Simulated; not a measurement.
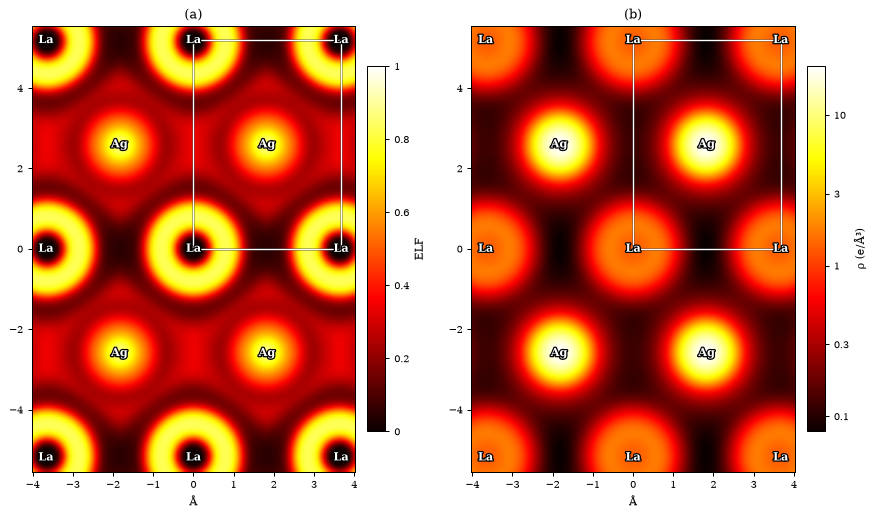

Figure. LaAg. (a) ELF; (b) valence electron density on the (101) plane of the conventional cell.

Space group Pm-3m; a generated structure, not necessarily the stable one; built by placing these elements on a known structure type; computed pressure about 8 GPa in this cell.

The calculation used DFT PBE, scalar-relativistic, plane waves, PAW.

The density is the valence pseudo-density of a PAW calculation; it isn't the true density close to the nuclei.

> What do the fields say about this system?

- Atoms in the plane: La and Ag.
- La–Ag (3.18 Å): ρ is about 0.18 e/Å³ halfway; the ELF is about 0.15 at the midpoint: no shared electron pair shows on this line.
- Between the atoms the lowest density in this plane is 0.08 e/Å³.
- The features right at La and Ag lie inside the PAW spheres, where the map follows smoothed inner orbitals and isn't to be read closely.

Cost: the PBE single point behind this (2 atoms in its input) took 4.7 s (wall time) on 2 threads of Arm Neoverse V1, with a peak memory of 0.4 GiB. The host was shared, and the program was a development build.
